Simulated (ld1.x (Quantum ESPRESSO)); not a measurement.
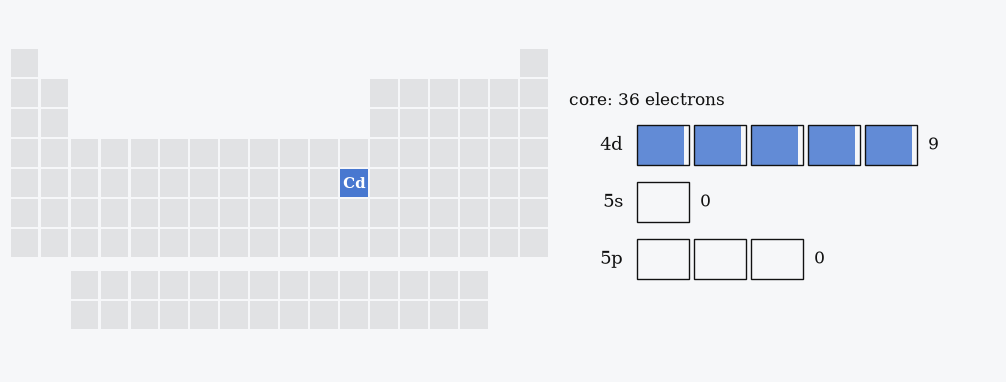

**Figure 1.** Left, the place of cadmium in the periodic table; right, the valence shells of the reference configuration: a box for each of the 2l + 1 orbitals, shaded by the share of the shell that is filled, with the electron count at the right.

Cd: pseudopotential generation (part 1 of 2)

Cadmium (Cd, Z = 48), core [Kr], reference valence 4d9 5s0 5p0 (an ion of charge +3), valence charge 12. Computed at this level: TM potential, PBEsol, scalar-relativistic, made with ld1.x (Quantum ESPRESSO) 7.5.

## Input file
```
 &input
   title='Cd', zed=48., rel=1, dft='PBESOL', iswitch=3,
   config='[Kr] 4d9 5s0 5p0',
   nld=3, rlderiv=2.60, eminld=-5.0, emaxld=5.0, deld=0.02
 /
 &inputp
   pseudotype=2, tm=.true., lloc=-1, rcloc=1.60,
   nlcc=.true.,
   file_pseudopw='Cd.UPF', file_wfcaegen='ae.wfc', file_wfcncgen='nc.wfc', file_beta='beta', file_chi='chi'
 /
3
5S  1  0   0.00   0.00  1.70  1.70  0.0
5P  2  1   0.00   0.00  2.40  2.40  0.0
4D  3  2   9.00   0.00  1.00  1.00  0.0
 &test
   configts(1)='4d9 5s0 5p0'
 /
```

## Input of the test run
```
 &input
   title='Cd', zed=48., rel=1, dft='PBESOL', iswitch=2,
   config='[Kr] 4d9 5s0 5p0'
 /
 &test
   file_pseudo='Cd.UPF', nconf=8,
   configts(1)='4d9 5s0 5p0',
   configts(2)='4d10 5s2 5p0',
   configts(3)='4d10 5s1 5p0',
   configts(4)='4d10 5s0 5p0',
   configts(5)='4d10 5s0 5p1',
   configts(6)='4d8 5s0 5p0',
   configts(7)='4d10 5s1.5 5p0',
   configts(8)='4d9 5s2 5p0'
 /
```

Hardware: 1 CPU thread, shared host.

Run as:
```bash
ld1.x < Cd.in > Cd.out
```

## Output
```
     Program LD1 v.7.5
     --------------------------- All-electron run ----------------------------

     Cd
     scalar relativistic calculation

     atomic number is 48.00
     dft =PBESOL   lsd =0 sic =0 latt =0  beta=0.20 tr2=1.0E-14
     Exchange-correlation= PBESOL
                           (   1   4  10   8   0   0   0)
     mesh =1239 r(mesh) =  99.86297 a.u. xmin = -7.00 dx = 0.01250
     1 Ry =  13.60569312 eV, c = 137.03599908

     n l     nl                  e(Ry)          e(Ha)          e(eV)
     1 0     1S 1( 2.00)     -1951.2041      -975.6020    -26547.4838
     2 0     2S 1( 2.00)      -291.9583      -145.9791     -3972.2950
     2 1     2P 1( 6.00)      -262.2906      -131.1453     -3568.6452
     3 0     3S 1( 2.00)       -56.5499       -28.2749      -769.4005
     3 1     3P 1( 6.00)       -46.8194       -23.4097      -637.0107
     4 0     4S 1( 2.00)       -10.3862        -5.1931      -141.3113
     4 1     4P 1( 6.00)        -7.5104        -3.7552      -102.1842
     3 2     3D 1(10.00)       -31.5810       -15.7905      -429.6816
     4 2     4D 1( 9.00)        -3.3667        -1.6833       -45.8062
     5 0     5S 1( 0.00)        -2.3622        -1.1811       -32.1398
     5 1     5P 1( 0.00)        -1.7649        -0.8824       -24.0121

     final scf error:  4.0E-16 reached in  24 iterations

     Etot =  -11179.371135 Ry,   -5589.685567 Ha, -152103.092966 eV

     Ekin =   11632.522731 Ry,    5816.261366 Ha,  158268.534527 eV
     Encl =  -26918.698360 Ry,  -13459.349180 Ha, -366247.549153 eV
     Eh   =    4408.054695 Ry,    2204.027348 Ha,   59974.639454 eV
     Exc  =    -301.250201 Ry,    -150.625101 Ha,   -4098.717794 eV

     normalization and overlap integrals

     s(1S/1S) =  1.000000  <r> =   0.0304  <r2> =    0.0013  r(max) =   0.0196
     s(2S/2S) =  1.000000  <r> =   0.1317  <r2> =    0.0204  r(max) =   0.1112
     s(2P/2P) =  1.000000  <r> =   0.1149  <r2> =    0.0161  r(max) =   0.0888
     s(3S/3S) =  1.000000  <r> =   0.3585  <r2> =    0.1470  r(max) =   0.3259
     s(3P/3P) =  1.000000  <r> =   0.3573  <r2> =    0.1482  r(max) =   0.3178
     s(4S/4S) =  1.000000  <r> =   0.8757  <r2> =    0.8682  r(max) =   0.7916
     s(4P/4P) =  1.000000  <r> =   0.9524  <r2> =    1.0369  r(max) =   0.8427
     s(3D/3D) =  1.000000  <r> =   0.3348  <r2> =    0.1334  r(max) =   0.2668
     s(4D/4D) =  1.000000  <r> =   1.1969  <r2> =    1.6943  r(max) =   0.9669
     s(5S/5S) =  1.000000  <r> =   2.2668  <r2> =    5.7598  r(max) =   2.0214
     s(5P/5P) =  1.000000  <r> =   2.6584  <r2> =    7.9363  r(max) =   2.3781

     ------------------------ End of All-electron run ------------------------

     --------------------- Generating NC pseudopotential ---------------------

      Generating local potential from pseudized AE potential:
      Matching radius rcloc =   1.6000

      Local pseudo, rcloc= 1.614 Estimated cut-off energy=     8.98 Ry

      Computing core charge for nlcc:

       r > 0.74 : true rho core
       r < 0.74 : rho core = a sin(br)/r    a=  20.14  b=   2.83

      Integrated core pseudo-charge :  10.90

      Wfc   5S  rcut= 1.697  Using Troullier-Martins method

      Wfc   5P  rcut= 2.408  Using Troullier-Martins method

      Wfc   4D  rcut= 1.004  Using Troullier-Martins method

     ------------------- End of pseudopotential generation -------------------

     --------------------------- All-electron run ----------------------------

     Cd
     scalar relativistic calculation

     atomic number is 48.00
     dft =PBESOL   lsd =0 sic =0 latt =0  beta=0.20 tr2=1.0E-14
     Exchange-correlation= PBESOL
                           (   1   4  10   8   0   0   0)
     mesh =1239 r(mesh) =  99.86297 a.u. xmin = -7.00 dx = 0.01250
     1 Ry =  13.60569312 eV, c = 137.03599908

     n l     nl                  e(Ry)          e(Ha)          e(eV)
     1 0     1S 1( 2.00)     -1951.2041      -975.6020    -26547.4838
     2 0     2S 1( 2.00)      -291.9583      -145.9791     -3972.2950
     2 1     2P 1( 6.00)      -262.2906      -131.1453     -3568.6452
     3 0     3S 1( 2.00)       -56.5499       -28.2749      -769.4005
     3 1     3P 1( 6.00)       -46.8194       -23.4097      -637.0107
     4 0     4S 1( 2.00)       -10.3862        -5.1931      -141.3113
     4 1     4P 1( 6.00)        -7.5104        -3.7552      -102.1842
     3 2     3D 1(10.00)       -31.5810       -15.7905      -429.6816
     4 2     4D 1( 9.00)        -3.3667        -1.6833       -45.8062
     5 0     5S 1( 0.00)        -2.3622        -1.1811       -32.1398
     5 1     5P 1( 0.00)        -1.7649        -0.8824       -24.0121

     final scf error:  4.0E-16 reached in  24 iterations

     Etot =  -11179.371135 Ry,   -5589.685567 Ha, -152103.092966 eV

     Ekin =   11632.522731 Ry,    5816.261366 Ha,  158268.534527 eV
     Encl =  -26918.698360 Ry,  -13459.349180 Ha, -366247.549153 eV
     Eh   =    4408.054695 Ry,    2204.027348 Ha,   59974.639454 eV
     Exc  =    -301.250201 Ry,    -150.625101 Ha,   -4098.717794 eV

     normalization and overlap integrals

     s(1S/1S) =  1.000000  <r> =   0.0304  <r2> =    0.0013  r(max) =   0.0196
     s(2S/2S) =  1.000000  <r> =   0.1317  <r2> =    0.0204  r(max) =   0.1112
     s(2P/2P) =  1.000000  <r> =   0.1149  <r2> =    0.0161  r(max) =   0.0888
     s(3S/3S) =  1.000000  <r> =   0.3585  <r2> =    0.1470  r(max) =   0.3259
     s(3P/3P) =  1.000000  <r> =   0.3573  <r2> =    0.1482  r(max) =   0.3178
     s(4S/4S) =  1.000000  <r> =   0.8757  <r2> =    0.8682  r(max) =   0.7916
     s(4P/4P) =  1.000000  <r> =   0.9524  <r2> =    1.0369  r(max) =   0.8427
     s(3D/3D) =  1.000000  <r> =   0.3348  <r2> =    0.1334  r(max) =   0.2668
     s(4D/4D) =  1.000000  <r> =   1.1969  <r2> =    1.6943  r(max) =   0.9669
     s(5S/5S) =  1.000000  <r> =   2.2668  <r2> =    5.7598  r(max) =   2.0214
     s(5P/5P) =  1.000000  <r> =   2.6584  <r2> =    7.9363  r(max) =   2.3781

     ------------------------ End of All-electron run ------------------------

     Computing logarithmic derivative in   2.61188
     Computing logarithmic derivative in   2.61188
     Computing the partial wave expansion
     R is outside the sphere for l=    0 j= 0.00
     R is outside the sphere for l=    1 j= 0.00
     R is outside the sphere for l=    2 j= 0.00

     ---------------------- Testing the pseudopotential ----------------------

     Cd
     scalar relativistic calculation

     atomic number is 48.00   valence charge is 12.00
     dft =PBESOL   lsd =0 sic =0 latt =0  beta=0.20 tr2=1.0E-14
     mesh =1239 r(mesh) =  99.86297 xmin = -7.00 dx = 0.01250

     n l     nl             e AE (Ry)        e PS (Ry)    De AE-PS (Ry)
     3 2     4D   1( 9.00)       -3.36669       -3.36663       -0.00006
     1 0     5S   1( 0.00)       -2.36223       -2.36223       -0.00000
     2 1     5P   1( 0.00)       -1.76486       -1.76486        0.00000

     eps = 9.0E-16  iter =  4

     Etot =  -11179.371135 Ry,   -5589.685567 Ha, -152103.092966 eV
     Etotps =  -109.196280 Ry,     -54.598140 Ha,   -1485.691078 eV

     Ekin =      76.302236 Ry,      38.151118 Ha,    1038.144808 eV
     Encl =    -188.620900 Ry,     -94.310450 Ha,   -2566.318080 eV
     Ehrt =      60.833567 Ry,      30.416784 Ha,     827.682847 eV
     Ecxc =     -36.396603 Ry,     -18.198301 Ha,    -495.201011 eV
     (Ecc =     -19.681508 Ry,      -9.840754 Ha,    -267.780556 eV)
     Epseu=     -21.314581 Ry,     -10.657290 Ha,    -289.999643 eV

     ---------------------- End of pseudopotential test ----------------------
```

## Output of the test run (extracts)
```
     ---------------------- Testing the pseudopotential ----------------------

     Cd
     scalar relativistic calculation

     atomic number is 48.00   valence charge is 12.00
     dft =PBESOL   lsd =0 sic =0 latt =0  beta=0.20 tr2=1.0E-14
     mesh =1239 r(mesh) =  99.86297 xmin = -7.00 dx = 0.01250

     n l     nl             e AE (Ry)        e PS (Ry)    De AE-PS (Ry)
     3 2     4D   1( 9.00)       -3.36669       -3.36663       -0.00006
     1 0     5S   1( 0.00)       -2.36223       -2.36223       -0.00000
     2 1     5P   1( 0.00)       -1.76486       -1.76486        0.00000

     eps = 1.7E-15  iter =  4

     Etot =  -11179.371135 Ry,   -5589.685567 Ha, -152103.092966 eV
     Etotps =  -109.196280 Ry,     -54.598140 Ha,   -1485.691078 eV

     Ekin =      76.302236 Ry,      38.151118 Ha,    1038.144811 eV
     Encl =    -188.620900 Ry,     -94.310450 Ha,   -2566.318083 eV
     Ehrt =      60.833567 Ry,      30.416784 Ha,     827.682849 eV
     Ecxc =     -36.396603 Ry,     -18.198302 Ha,    -495.201011 eV
     (Ecc =     -19.681508 Ry,      -9.840754 Ha,    -267.780556 eV)
     Epseu=     -21.314581 Ry,     -10.657290 Ha,    -289.999644 eV

     ---------------------- End of pseudopotential test ----------------------

     ---------------------- Testing the pseudopotential ----------------------

     Cd
     scalar relativistic calculation

     atomic number is 48.00   valence charge is 12.00
     dft =PBESOL   lsd =0 sic =0 latt =0  beta=0.20 tr2=1.0E-14
     mesh =1239 r(mesh) =  99.86297 xmin = -7.00 dx = 0.01250

     n l     nl             e AE (Ry)        e PS (Ry)    De AE-PS (Ry)
     3 2     4D   1(10.00)       -0.86209       -0.84866       -0.01344  !
     1 0     5S   1( 2.00)       -0.41891       -0.41701       -0.00190
     2 1     5P   1( 0.00)       -0.08400       -0.08400        0.00000

     eps = 1.3E-15  iter = 13

     Etot =  -11184.104612 Ry,   -5592.052306 Ha, -152167.495206 eV
     Etotps =  -113.919680 Ry,     -56.959840 Ha,   -1549.956212 eV
     dEtot_ae =      -4.733477 Ry
     dEtot_ps =      -4.723400 Ry,   Delta E=      -0.010077 Ry

     Ekin =      78.058944 Ry,      39.029472 Ha,    1062.046043 eV
     Encl =    -220.493286 Ry,    -110.246643 Ha,   -2999.963980 eV
     Ehrt =      87.093899 Ry,      43.546949 Ha,    1184.972857 eV
     Ecxc =     -38.502797 Ry,     -19.251399 Ha,    -523.857242 eV
     (Ecc =     -19.681508 Ry,      -9.840754 Ha,    -267.780556 eV)
     Epseu=     -20.076441 Ry,     -10.038220 Ha,    -273.153889 eV

     ---------------------- End of pseudopotential test ----------------------

     ---------------------- Testing the pseudopotential ----------------------

     Cd
     scalar relativistic calculation

     atomic number is 48.00   valence charge is 12.00
     dft =PBESOL   lsd =0 sic =0 latt =0  beta=0.20 tr2=1.0E-14
     mesh =1239 r(mesh) =  99.86297 xmin = -7.00 dx = 0.01250

     n l     nl             e AE (Ry)        e PS (Ry)    De AE-PS (Ry)
     3 2     4D   1(10.00)       -1.50830       -1.49431       -0.01399  !
     1 0     5S   1( 1.00)       -0.96115       -0.95960       -0.00155
     2 1     5P   1( 0.00)       -0.53706       -0.53706        0.00000

     eps = 2.4E-16  iter = 10

     Etot =  -11183.420454 Ry,   -5591.710227 Ha, -152158.186757 eV
     Etotps =  -113.237245 Ry,     -56.618622 Ha,   -1540.671205 eV
     dEtot_ae =      -4.049319 Ry
     dEtot_ps =      -4.040965 Ry,   Delta E=      -0.008354 Ry

     Ekin =      78.719777 Ry,      39.359888 Ha,    1071.037129 eV
     Encl =    -212.728720 Ry,    -106.364360 Ha,   -2894.321680 eV
     Ehrt =      79.683041 Ry,      39.841520 Ha,    1084.142999 eV
     Ecxc =     -38.089155 Ry,     -19.044577 Ha,    -518.229349 eV
     (Ecc =     -19.681508 Ry,      -9.840754 Ha,    -267.780556 eV)
     Epseu=     -20.822188 Ry,     -10.411094 Ha,    -283.300304 eV

     ---------------------- End of pseudopotential test ----------------------

     ---------------------- Testing the pseudopotential ----------------------

     Cd
     scalar relativistic calculation

     atomic number is 48.00   valence charge is 12.00
     dft =PBESOL   lsd =0 sic =0 latt =0  beta=0.20 tr2=1.0E-14
     mesh =1239 r(mesh) =  99.86297 xmin = -7.00 dx = 0.01250

     n l     nl             e AE (Ry)        e PS (Ry)    De AE-PS (Ry)
     3 2     4D   1(10.00)       -2.23716       -2.22317       -0.01399  !
     1 0     5S   1( 0.00)       -1.56003       -1.56013        0.00010
     2 1     5P   1( 0.00)       -1.06064       -1.06064        0.00000

     eps = 7.3E-16  iter =  7

     Etot =  -11182.163933 Ry,   -5591.081966 Ha, -152141.090921 eV
     Etotps =  -111.981341 Ry,     -55.990670 Ha,   -1523.583760 eV
     dEtot_ae =      -2.792798 Ry
     dEtot_ps =      -2.785061 Ry,   Delta E=      -0.007737 Ry

     Ekin =      79.579452 Ry,      39.789726 Ha,    1082.733596 eV
     Encl =    -203.912290 Ry,    -101.956145 Ha,   -2774.368044 eV
     Ehrt =      71.944924 Ry,      35.972462 Ha,     978.860558 eV
     Ecxc =     -37.646726 Ry,     -18.823363 Ha,    -512.209803 eV
     (Ecc =     -19.681508 Ry,      -9.840754 Ha,    -267.780556 eV)
     Epseu=     -21.946700 Ry,     -10.973350 Ha,    -298.600066 eV

     ---------------------- End of pseudopotential test ----------------------
```

(Continued in part 2.) Outcome of the run: generated, with a ghost state.

Cost: the run behind this took 1.6 s of wall time on one thread (processor not recorded).
